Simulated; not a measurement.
**Single-point calculation of ZrGeSe**

- system: ZrGeSe (P4/nmm, 6 atoms in the cell)
- method: DFT, PBE, plane waves, PAW, spin-orbit coupling

The structure was built on a prototype by a generator; it need not be a known phase. The run did not end well. Figures and captions count atoms from 1; the log counts them from 0 in places.

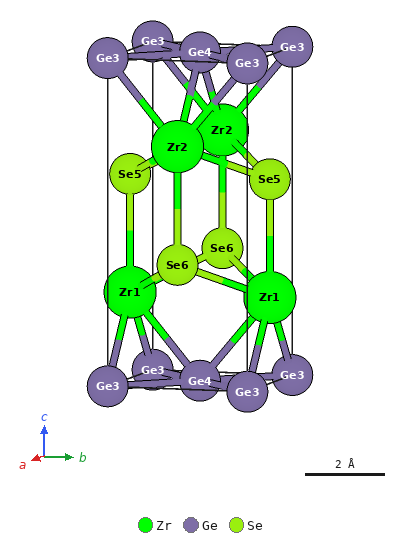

*The structure (ball-and-stick view of the cell of the calculation, seen slightly off an axis; atoms are numbered from 1 in the order of the input). An atom can appear more than once, as a periodic image.*

Near neighbours in the periodic cell (some may lie outside the picture): Zr has 4 Ge at 2.88 Å and 5 Se at 2.81 to 3.02 Å; Ge has 4 Ge at 2.64 Å and 4 Zr at 2.88 Å; Se has 5 Zr at 2.81 to 3.02 Å.

Input file:
```yaml
crystal:
  lattice:
    - [3.7283461186, 0.0, 0.0]
    - [0.0, 3.7283461186, 0.0]
    - [0.0, 0.0, 8.3992707824]
  atoms:
    - { symbol: Zr, position: [0.5, 0.0, 0.261604193] }
    - { symbol: Zr, position: [0.0, 0.5, 0.738395807] }
    - { symbol: Ge, position: [0.0, 0.0, 0.0] }
    - { symbol: Ge, position: [0.5, 0.5, 0.0] }
    - { symbol: Se, position: [0.5, 0.0, 0.6217078319] }
    - { symbol: Se, position: [0.0, 0.5, 0.3782921681] }
basis:
  ecutwfc: 420
  ecutrho_ratio: 4
kpoints:
  mp_grid: { grid: [8, 8, 4] }
hamiltonian:
  xc: pbe
scf:
  occupations: { method: gaussian, width: 0.05 }
  algorithm: direct_min
output:
  forces: true
  stress: true
  write_density: true
  write_potential: true
  elf: true
  volumetric_format: npy
magnetization:
  noncollinear: true
  spin_orbit: true
```

Run on 4 threads of Arm Neoverse V2, 24 GiB of memory available, shared host.

Launch command:
```bash
dft run input.yaml --threads 4 --pin off --max-ram 7168MiB --backend cpu --events-out ev --progress --plain --runs-dir out
```

Log:
```
Engine: dft, aarch64-unknown-linux-gnu
Pseudopotentials: kind: paw_fr
Pseudopotential: Zr, paw_fr, valence charge 12, recommended cutoff 420 eV (normal), Zr.paw#standard-fr
Pseudopotential: Ge, paw_fr, valence charge 14, recommended cutoff 420 eV (normal), Ge.paw#standard-fr
Pseudopotential: Se, paw_fr, valence charge 16, recommended cutoff 420 eV (normal), Se.paw#standard-fr
Functional definition: PBE
  parameter kappa = 0.804
  parameter beta = 0.06672455060314922
  exchange = pbe_x(kappa = kappa, mu = beta*pi^2/3)
  correlation = pbe_c(beta = beta)
non-collinear run that drives no moment, with spin-orbit: no starting moment large enough to seed its density (crystal.atoms[].spin), no starting occupations that ask for one, no magnetisation constraint and no magnetic field, so the semilocal B_xc is pinned to zero
Crystal: 6 atoms, lattice volume = 116.755 Å³
Basis set: ecut = 420 eV, 2301 PW (Γ), exchange–correlation on 50×50×120 points (8 copies of the dense FFT grid, shifted against one another)
Bands: 102, of which v1, the nominal top of the filled ones, is band 84 counted from 1 (83 counted from 0)
Symmetry: 16 space group operations + 16 with time reversal
Magnetic group: BNS 129.412 (UNI 1072), of the structure as read, at distance tolerance 4.9e-5 Å
k-points: 45 of 256
Projection manifold: j_resolved (fully-relativistic pseudo-atomic orbitals)
Non-local potential: Zr, projectors of the file, l = 0: 3, l = 1: 4, l = 2: 4, l = 3: 4
Non-local potential: Ge, projectors of the file, l = 0: 2, l = 1: 4, l = 2: 6, l = 3: 2
Non-local potential: Se, projectors of the file, l = 0: 2, l = 1: 4, l = 2: 6, l = 3: 2
PAW form: soft (Blöchl's): semilocal exchange-correlation on the pseudo side does not see the compensation charge
PAW one-centre angular grid: Zr, 590 points (default); XC on 64 Gauss nodes
PAW one-centre angular grid: Ge, 590 points (default); XC on 64 Gauss nodes
PAW one-centre angular grid: Se, 590 points (default); XC on 96 Gauss nodes
Initial density: superposition of atomic densities (chi_scale 0.1, normalization cell, long waves kept (reshape's long-wave potential 0.55 eV rms))
Initial wavefunctions: pseudopotential atomic-orbital guess
Functional: x = pbe(κ = 0.804, μ = 0.2195149727645171), c = pbe(β = 0.06672455060314922)
iter 1 solved again at ethr=8.07e-2 eV; its pass at ethr=1.00e-1 eV (dr2=6.78e1 eV) is discarded
SCF iter   1: F=—  HF=-27913.568438 eV  |F-HF|=—  |Δ(HF+E_count)|=         —  Δρ=9.55e-2  dr2=6.80e1  dr2_m=0.00e0 (ungated)  ethr=8.07e-2  |M|=0.00e0 ∫|m|=0.00e0 μB  |m|>n=0.0e0 m-floor=0.0e0 τ_xc=0.0e0  ⟨swp⟩=2.0  Hψ=24834  notcnv=0
preconditioner: auto → Kerker (q_TF=auto, 2.583 Å⁻¹)  [metal: Δε(μ)=0.059 eV  Ē_g=7.172 eV  σ=0.050 eV  W_gap=0.49  n_scr=38 (ndim 8)  ℏωp=18.2 eV  f_vac=0.000  D(μ)=1.62/eV (n_scr^D=4)]
spin=Noncollinear: Kerker preconditioning applied to the charge; magnetization (m_x, m_y, m_z) channels mix plain (no charge-response kernel on spin).
SCF iter   2: F=—  HF=-27915.252380 eV  |F-HF|=—  |Δ(HF+E_count)|=    1.68e0  Δρ=8.68e-2  dr2=5.11e1  dr2_m=0.00e0 (ungated)  ethr=8.07e-2  |M|=0.00e0 ∫|m|=0.00e0 μB  |m|>n=0.0e0 m-floor=0.0e0 τ_xc=0.0e0  ⟨swp⟩=4.6  Hψ=12343  notcnv=0
iter 3 solved again at ethr=1.64e-3 eV; its pass at ethr=6.09e-2 eV (dr2=1.38e0 eV) is discarded
SCF iter   3: F=—  HF=-27904.593417 eV  |F-HF|=—  |Δ(HF+E_count)|=    1.07e1  Δρ=1.40e-2  dr2=1.44e0  dr2_m=0.00e0 (ungated)  ethr=1.64e-3  |M|=0.00e0 ∫|m|=0.00e0 μB  |m|>n=0.0e0 m-floor=0.0e0 τ_xc=0.0e0  ⟨swp⟩=5.8  Hψ=21216  notcnv=0  defer=107
Error: SIGTERM received: cancelled by the caller after 3 completed SCF iterations
```

What the run reported:

| quantity | value |
| --- | --- |
| outcome | stopped at the time limit |
| space group (tolerance 0.01 Å) | P4/nmm (129) |
| wall time | 79 s (CPU time 5.2 min) |
| peak memory | 3.2 GiB |

Diagnosis:

Settings chosen away from the usual ones: scf.algorithm = "direct_min". The run was cut off by its time limit, so the output is incomplete. Warnings of the run: cancelled by the caller after 3 completed SCF iterations.
